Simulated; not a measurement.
# C3H9GeOP (SMILES C=CC[O][GeH2][PH2]): what the fields show

Input file:

```
crystal:
  periodic: [false, false, false]
  atoms:
    - { symbol: C, position_ang: [2.7106, 0.3533, -0.7832] }
    - { symbol: C, position_ang: [1.7848, 0.8552, 0.0386] }
    - { symbol: C, position_ang: [0.5944, 0.0477, 0.4613] }
    - { symbol: O, position_ang: [-0.1943, -0.2405, -0.6661] }
    - { symbol: Ge, position_ang: [-1.6287, -1.1821, -0.1162] }
    - { symbol: P, position_ang: [-3.3289, 0.2516, 0.4098] }
    - { symbol: H, position_ang: [3.5666, 0.9555, -1.0697] }
    - { symbol: H, position_ang: [2.6221, -0.6563, -1.1735] }
    - { symbol: H, position_ang: [1.9038, 1.8655, 0.4192] }
    - { symbol: H, position_ang: [0.9566, -0.8885, 0.9441] }
    - { symbol: H, position_ang: [0.0175, 0.6469, 1.2013] }
    - { symbol: H, position_ang: [-1.2814, -2.0515, 1.1207] }
    - { symbol: H, position_ang: [-2.0923, -2.1135, -1.2648] }
    - { symbol: H, position_ang: [-3.1333, 1.0666, -0.7767] }
    - { symbol: H, position_ang: [-2.4974, 1.0901, 1.2551] }
basis:
  gaussian:
    orbitals: def2-SVPD
hamiltonian:
  xc:
    name: B97
output:
  orbitals: {}
```

Launched as:

```sh
python energy_c3h9geop.py
```

Computed with an electronic-structure code, SCF B97, Gaussian basis.

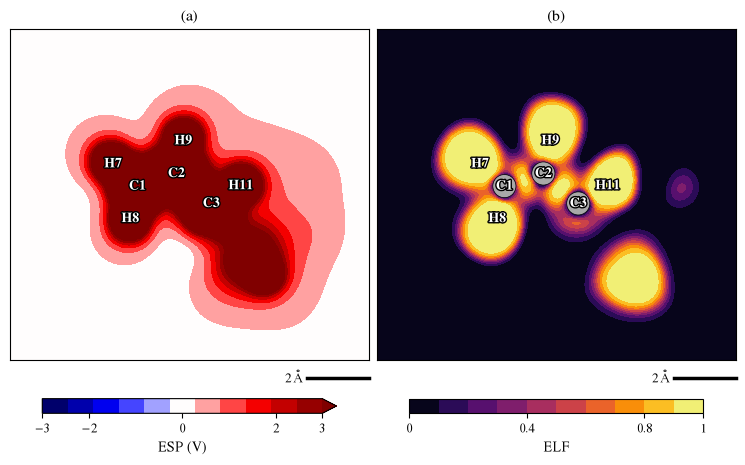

Figure 1. (a) electrostatic potential; (b) ELF on the plane of atoms C2, C1 and H7. Grey discs cover the atomic cores in the ELF map.

Read the bonding off the picture.

- Atoms in the plane: C and H.
- C–C (1.34 Å): the ELF peaks at about 0.95 between the atoms; a short, multiple covalent bond.
- C–H (1.09 Å): the ELF climbs to about 1 towards the hydrogen, as it does in any bond to H (an ordinary covalent bond to hydrogen).
- C–C (1.50 Å): the ELF peaks at about 0.95 between the atoms (a shared electron pair).
- The potential has no marked negative region in this plane.

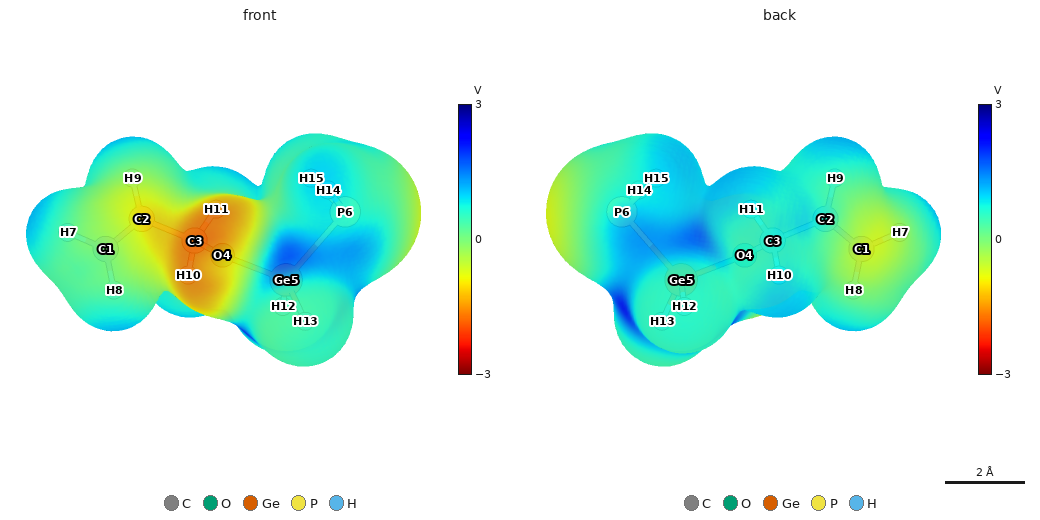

Figure 2. The molecular electrostatic potential painted on the density surface at 0.004 e/bohr³, seen from the front and from behind; red is negative and blue positive.

Where is the surface potential most negative and most positive?

The most negative region (about −1.7 V) lies over O4, the most positive (about +2.0 V) over Ge5. O4 is a likely acceptor of a hydrogen bond.

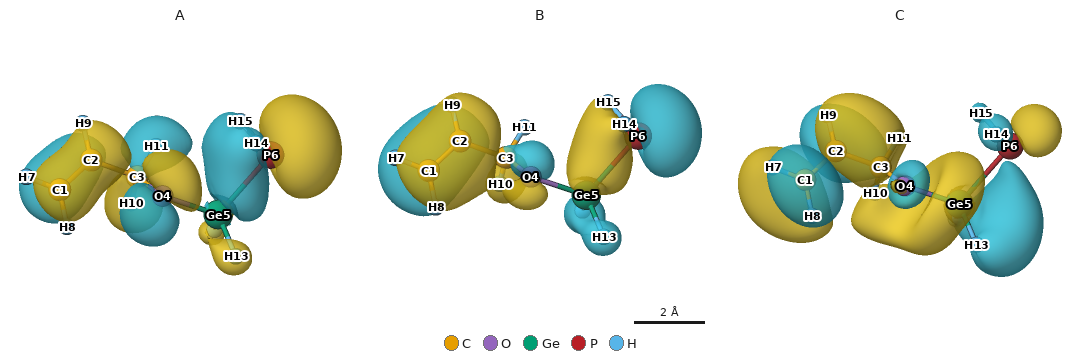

Figure 3. Three frontier orbitals at ±0.06 Å⁻³ᐟ² (yellow and cyan are the two phases), in no order.

Which picture is the HOMO−1, the HOMO and the LUMO?

B is the HOMO−1 (−7.41 eV). It lies mainly on C1 (about 30 %), C2 (about 30 %) and P6 (about 20 %). A is the HOMO (−6.94 eV). It lies mainly on P6 (about 30 %), O4 (about 25 %), C1 (about 10 %), C2 (about 10 %) and Ge5 (about 5 %). C is the LUMO (−0.54 eV). Its weight (Hirshfeld) is mainly on C1 (about 25 %), C2 (about 20 %), Ge5 (about 15 %), C3 (about 5 %) and O4 (about 5 %).

What is the HOMO–LUMO gap?

6.40 eV between the orbital energies.

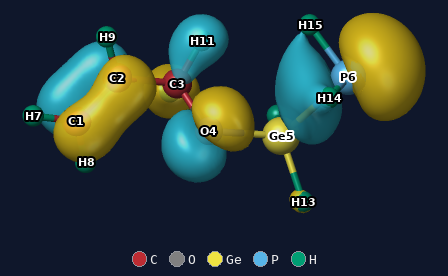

Figure 4. The HOMO at ±0.1 Å⁻³ᐟ² (yellow and cyan are the two phases), seen at a tilt.

What is the character of this orbital?

It lies mainly on P6 (about 30 %), O4 (about 25 %), C1 (about 10 %), C2 (about 10 %) and Ge5 (about 5 %). Its energy is −6.94 eV.

Time and hardware: the run behind this (15 atoms in its input) took 32 s of wall time on one thread of Arm Neoverse V2. The host was shared, and the program was a development build.
